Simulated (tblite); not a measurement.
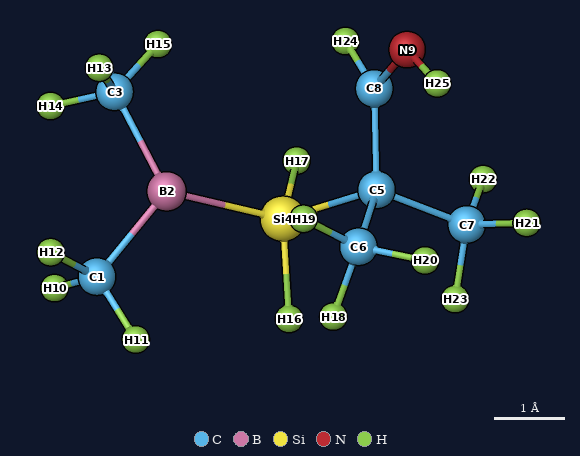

This is the input geometry for a relaxation of C$_{6}$H$_{16}$BNSi. A ball-and-stick model, seen face on.

Computed with tblite 0.8.0, GFN2-xTB geometry optimisation, gas phase.

```xyz
25

C     2.4962    1.3405    0.9009
B     1.6902    0.1000    0.2755
C     2.5199   -1.2845    0.3029
Si    0.3065    0.4885   -1.0230
C    -1.3015   -0.0796   -0.2072
C    -1.4333    0.6513    1.0914
C    -2.4140    0.4065   -1.1034
C    -1.2327   -1.5420   -0.0966
N    -1.9349   -2.1987    0.7481
H     3.3103    1.5987    0.2266
H     1.8278    2.1934    1.0763
H     2.9328    0.9569    1.8534
H     2.4772   -1.6978    1.3293
H     3.5588   -0.9940   -0.0234
H     2.1296   -1.9464   -0.4870
H     0.1966    1.9357   -1.1904
H     0.4843   -0.2615   -2.2491
H    -1.0559    1.6923    0.9212
H    -0.8304    0.2349    1.9175
H    -2.4986    0.7682    1.3173
H    -3.4362    0.2894   -0.6429
H    -2.3667   -0.1862   -2.0335
H    -2.2537    1.4994   -1.2305
H    -0.5895   -2.1451   -0.7472
H    -2.5939   -1.7957    1.4194
```

> What does the optimiser find from here?

After 217 geometry steps the energy has fallen by 1.213 eV. The atom that moves furthest after the best rigid fit is H25 (1.95 Å). Largest moves by element: H 1.95 Å, N 1.09 Å, C 0.29 Å, B 0.18 Å, Si 0.10 Å. Some distances before and after: Si4–C5 1.890 → 1.956 Å, B2–C3 1.614 → 1.572 Å, C3–H14 1.127 → 1.089 Å, C5–C6 1.496 → 1.527 Å. Among the angles between lasting bonds that change: C8–N9–H25 125.7° → 114.7°, H16–Si4–H17 115.2° → 104.2°, B2–C3–H14 104.3° → 115.0°. Among other motions, groups turn about C5–C8 by about 60°, C5–C6 by about 25°.

Final geometry:

```xyz
25

C     2.4184    1.1759    1.1203
B     1.8173    0.0920    0.1458
C     2.3726   -1.3769    0.2047
Si    0.3591    0.5319   -1.0944
C    -1.3459    0.0506   -0.2646
C    -1.5261    0.8532    1.0215
C    -2.4969    0.3388   -1.2243
C    -1.2352   -1.4085   -0.0190
N    -0.8929   -2.0325    1.0214
H     3.2750    1.6289    0.6158
H     1.7442    1.9963    1.3595
H     2.8029    0.7660    2.0532
H     1.5958   -2.0203    0.6281
H     3.2644   -1.5076    0.8155
H     2.5733   -1.7922   -0.7822
H     0.1589    1.9531   -1.4483
H     0.3442   -0.1703   -2.3932
H    -1.5913    1.9152    0.7942
H    -0.6903    0.7093    1.7052
H    -2.4442    0.5587    1.5332
H    -3.4519    0.0895   -0.7597
H    -2.3984   -0.2452   -2.1367
H    -2.5157    1.3923   -1.4950
H    -1.4256   -2.0320   -0.8908
H    -0.7228   -1.4420    1.8355
```

After the run, drawn alike:

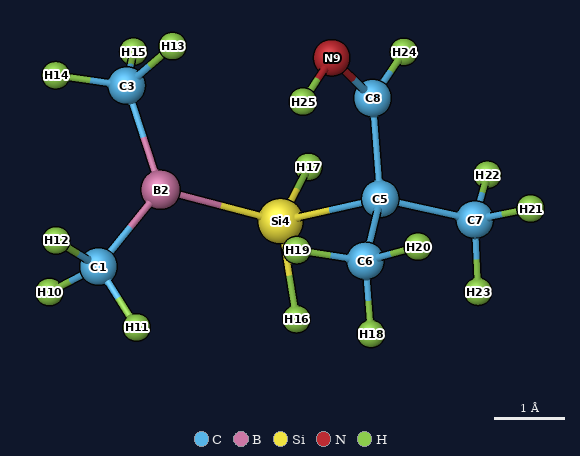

Time and hardware: the GFN2-xTB geometry optimisation behind this (25 atoms in its input) took 4.1 s of wall time on one thread of Arm Neoverse N1, with a peak memory of 0.19 GiB. The host was shared with other jobs, which can slow a run.
